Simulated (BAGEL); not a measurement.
# C2HClFO− (SMILES [O-]/C=C(/F)Cl), step by step

Aim: the excited states (CIS/cc-pVDZ), then the vertical excitations (CIS/aug-cc-pVDZ), then the vertical excitations (CIS/cc-pVTZ), then the excited states (CIS/aug-cc-pVTZ) of C2HClFO−. 

Program for the calculation: BAGEL 1.2.2.

## 1. The structure to begin with

The species is C2HClFO− (6 atoms), meant as a singlet with charge -1. SMILES: `[O-]/C=C(/F)Cl`. Geometry: relaxed at GFN2-xTB.

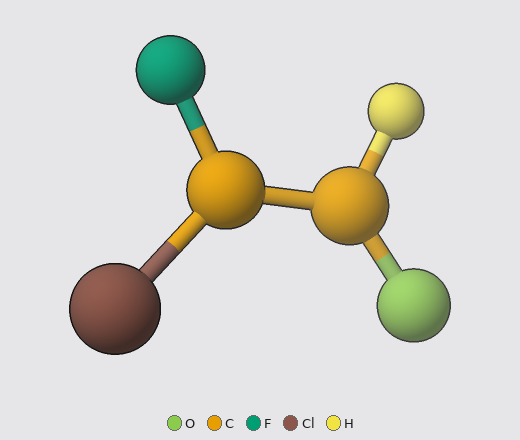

The structure, seen from a chosen angle (oxygen green, carbon amber, fluorine teal, chlorine brown, hydrogen yellow).

## 2. The vertical excitations at CIS/cc-pVDZ (density fitting with tzvpp-jkfit, property excitation energy) (run 1)

calc.json reads:

```json
{ "bagel": [

{
  "title": "molecule",
  "basis": "cc-pvdz.json",
  "df_basis": "tzvpp-jkfit",
  "angstrom": true,
  "geometry": [
    { "atom": "O", "xyz": [   -1.548270,    0.513920,    0.843300 ] },
    { "atom": "C", "xyz": [   -0.405270,    0.040130,    0.657680 ] },
    { "atom": "C", "xyz": [    0.332050,   -0.033240,   -0.473730 ] },
    { "atom": "F", "xyz": [    1.595450,   -0.617830,   -0.482930 ] },
    { "atom": "Cl", "xyz": [   -0.137690,    0.491220,   -2.066060 ] },
    { "atom": "H", "xyz": [    0.163720,   -0.394190,    1.521740 ] }
  ]
},
{
  "title": "hf",
  "charge": -1
},
{
  "title": "cis",
  "nstate": 2
}

]}
```

The basis set cc-pVDZ is read from a file made from the Basis Set Exchange's data (not shown).

On the command line:

```
$ BAGEL_NUM_THREADS=1 BAGEL calc.json > calc.out
```

Log:

```text
* using 1 threads per process

  ===============================================================
  ===============================================================

  *** Geometry ***

  { "atom" : "O", "xyz" : [     -2.925806,      0.971168,      1.593606 ] },
  { "atom" : "C", "xyz" : [     -0.765849,      0.075835,      1.242835 ] },
  { "atom" : "C", "xyz" : [      0.627484,     -0.062814,     -0.895220 ] },
  { "atom" : "F", "xyz" : [      3.014964,     -1.167529,     -0.912605 ] },
  { "atom" : "Cl", "xyz" : [     -0.260196,      0.928271,     -3.904288 ] },
  { "atom" : "H", "xyz" : [      0.309386,     -0.744911,      2.875672 ] },

  Number of auxiliary basis functions:      450

  Since a DF basis is specified, we compute 2- and 3-index integrals:
    o Being stored without compression. Storage requirement is 0.022 GB

  Number of basis functions:       79
  Number of electrons      :       47

    * METHOD: MOLECULE                             0.43

  *** RHF ***

  === Nuclear Repulsion ===
   202.9156613094

      * DIIS with orbital gradients will be used.

  === RHF iteration (cc-pvdz.json) ===
      0       -709.79925369          0.01754585           0.15
      1       -709.93135110          0.01617845           0.15
      2       -710.08321276          0.00205518           0.15
      3       -710.08758221          0.00094649           0.15
      4       -710.08854430          0.00029147           0.15
      5       -710.08871794          0.00013879           0.14
      6       -710.08874374          0.00005797           0.14
      7       -710.08874945          0.00001226           0.14
      8       -710.08874972          0.00000494           0.15
      9       -710.08874977          0.00000177           0.15
     10       -710.08874977          0.00000051           0.14
     11       -710.08874977          0.00000018           0.10
     12       -710.08874977          0.00000008           0.15
     13       -710.08874977          0.00000003           0.15
     14       -710.08874977          0.00000001           0.14
     15       -710.08874977          0.00000001           0.14
    * SCF iteration converged.

    * Permanent dipole moment:
           (   -1.026299,     0.283268,     0.908493) a.u.

    * METHOD: HF                                   2.69

  === CIS iteration ===

        0     0     0.24404398     0.00262455      0.06
        0     1     0.32879341     0.00569337      0.00

        1     0     0.21787059     0.00144284      0.05
        1     1     0.28921636     0.00149533      0.00

        2     0     0.20936190     0.00088905      0.06
        2     1     0.28431104     0.00073177      0.00

        3     0     0.20834532     0.00022072      0.06
        3     1     0.28238513     0.00081708      0.00

        4     0     0.20824948     0.00008262      0.06
        4     1     0.27658408     0.00127802      0.00

        5     0     0.20823430     0.00004174      0.05
        5     1     0.26949730     0.00118866      0.00

        6     0     0.20823197     0.00001378      0.06
        6     1     0.26719626     0.00053182      0.00

        7     0     0.20823164     0.00000641      0.06
        7     1     0.26668590     0.00026776      0.00

        8     0     0.20823157     0.00000254      0.05
        8     1     0.26656889     0.00015739      0.00

        9     0     0.20823157     0.00000072      0.05
        9     1     0.26652735     0.00009324      0.00

       10 *   0     0.20823157     0.00000063      0.03
       10     1     0.26651923     0.00003294      0.00

       11 *   0     0.20823157     0.00000065      0.03
       11     1     0.26651838     0.00001113      0.00

       12 *   0     0.20823157     0.00000060      0.02
       12     1     0.26651831     0.00000334      0.00

       13 *   0     0.20823157     0.00000060      0.03
       13     1     0.26651830     0.00000102      0.00

       14 *   0     0.20823157     0.00000063      0.03
       14     1     0.26651830     0.00000046      0.00

    * CIS converged

    * Permanent dipole moment: Transition 0 -> 0
           (    0.059210,     0.106211,    -0.007259) a.u.

    * Permanent dipole moment: Transition 0 -> 1
           (   -0.122469,    -0.124073,     0.086236) a.u.

    * METHOD: CIS                                  1.04

  ===============================================================
```

Run time: 4.8 s. Hardware: 1 thread of Intel Xeon at 2.50GHz (Skylake/Cascade Lake), shared host; peak memory 0.11 GiB.

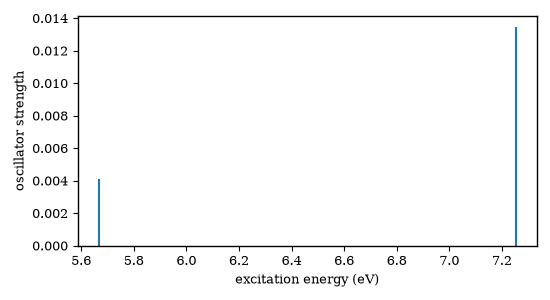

Vertical excitations as sticks.

The roots found:

| excited state | energy (eV) | strength |
| --- | --- | --- |
| 1 | 5.666 | 0.0041 |
| 2 | 7.252 | 0.0134 |

## 3. The vertical excitations at CIS/aug-cc-pVDZ (density fitting with tzvpp-jkfit, property excitation energy) (run 2)

job.json reads:

```json
{ "bagel": [

{
  "title": "molecule",
  "basis": "aug-cc-pvdz.json",
  "df_basis": "tzvpp-jkfit",
  "angstrom": true,
  "geometry": [
    { "atom": "O", "xyz": [      -1.548270,       0.513920,       0.843300 ] },
    { "atom": "C", "xyz": [      -0.405270,       0.040130,       0.657680 ] },
    { "atom": "C", "xyz": [       0.332050,      -0.033240,      -0.473730 ] },
    { "atom": "F", "xyz": [       1.595450,      -0.617830,      -0.482930 ] },
    { "atom": "Cl", "xyz": [      -0.137690,       0.491220,      -2.066060 ] },
    { "atom": "H", "xyz": [       0.163720,      -0.394190,       1.521740 ] }
  ]
},

{
  "title": "hf",
  "charge": -1
},

{
  "title": "cis",
  "nstate": 2
}

]}
```

The basis set aug-cc-pVDZ is read from a file made from the Basis Set Exchange's data (not shown).

On the command line:

```
$ BAGEL_NUM_THREADS=1 BAGEL job.json > job.out
```

Log:

```text
* using 1 threads per process

  ===============================================================
  ===============================================================

  *** Geometry ***

  { "atom" : "O", "xyz" : [     -2.925806,      0.971168,      1.593606 ] },
  { "atom" : "C", "xyz" : [     -0.765849,      0.075835,      1.242835 ] },
  { "atom" : "C", "xyz" : [      0.627484,     -0.062814,     -0.895220 ] },
  { "atom" : "F", "xyz" : [      3.014964,     -1.167529,     -0.912605 ] },
  { "atom" : "Cl", "xyz" : [     -0.260196,      0.928271,     -3.904288 ] },
  { "atom" : "H", "xyz" : [      0.309386,     -0.744911,      2.875672 ] },

  Number of auxiliary basis functions:      450

  Since a DF basis is specified, we compute 2- and 3-index integrals:
    o Being stored without compression. Storage requirement is 0.059 GB

  Number of basis functions:      128
  Number of electrons      :       47

    * METHOD: MOLECULE                             0.65

  *** RHF ***

  === Nuclear Repulsion ===
   202.9156613094

      * DIIS with orbital gradients will be used.

  === RHF iteration (aug-cc-pvdz.json) ===
      0       -709.79595788          0.01466767           0.26
      1       -709.96891135          0.01322569           0.25
      2       -710.11706899          0.00198489           0.24
      3       -710.12176999          0.00103740           0.22
      4       -710.12313348          0.00024592           0.26
      5       -710.12329526          0.00013909           0.25
      6       -710.12333165          0.00005800           0.20
      7       -710.12334042          0.00001399           0.25
      8       -710.12334084          0.00000631           0.22
      9       -710.12334091          0.00000229           0.22
     10       -710.12334093          0.00000081           0.21
     11       -710.12334093          0.00000038           0.20
     12       -710.12334093          0.00000013           0.20
     13       -710.12334093          0.00000005           0.20
     14       -710.12334093          0.00000002           0.20
     15       -710.12334093          0.00000001           0.20
    * SCF iteration converged.

    * Permanent dipole moment:
           (   -1.158154,     0.342102,     0.910121) a.u.

    * METHOD: HF                                   4.18

  === CIS iteration ===

        0     0     0.14570423     0.00068079      0.11
        0     1     0.17607600     0.00076334      0.00

        1     0     0.13728962     0.00032161      0.10
        1     1     0.16821537     0.00031343      0.00

        2     0     0.13649916     0.00012708      0.13
        2     1     0.16734694     0.00016497      0.00

        3     0     0.13642126     0.00007296      0.13
        3     1     0.16718908     0.00008061      0.00

        4     0     0.13639538     0.00004003      0.12
        4     1     0.16716561     0.00003712      0.00

        5     0     0.13638838     0.00002155      0.10
        5     1     0.16715709     0.00003347      0.00

        6     0     0.13638702     0.00000726      0.09
        6     1     0.16715169     0.00001980      0.00

        7     0     0.13638687     0.00000211      0.13
        7     1     0.16715013     0.00000796      0.00

        8     0     0.13638685     0.00000093      0.13
        8     1     0.16714994     0.00000295      0.00

        9 *   0     0.13638685     0.00000096      0.07
        9     1     0.16714991     0.00000121      0.00

       10 *   0     0.13638685     0.00000095      0.06
       10     1     0.16714991     0.00000062      0.00

    * CIS converged

    * Permanent dipole moment: Transition 0 -> 0
           (   -0.049250,    -0.083062,    -0.013249) a.u.

    * Permanent dipole moment: Transition 0 -> 1
           (    0.026880,     0.074972,     0.039613) a.u.

    * METHOD: CIS                                  1.59

  ===============================================================
```

It took 6.9 s on 1 thread of Intel Xeon at 2.50GHz (Skylake/Cascade Lake), shared host; peak memory 0.17 GiB.

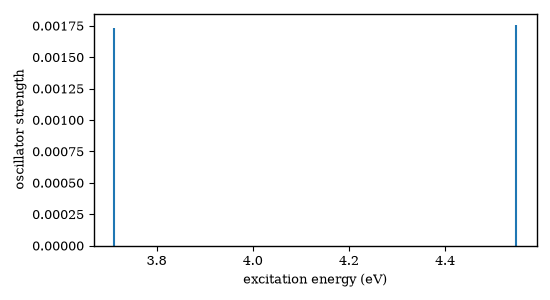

Vertical excitations as sticks.

The roots found:

| excited state | energy (eV) | strength |
| --- | --- | --- |
| 1 | 3.711 | 0.0017 |
| 2 | 4.548 | 0.0018 |

(Continued in part 2 of 2.)
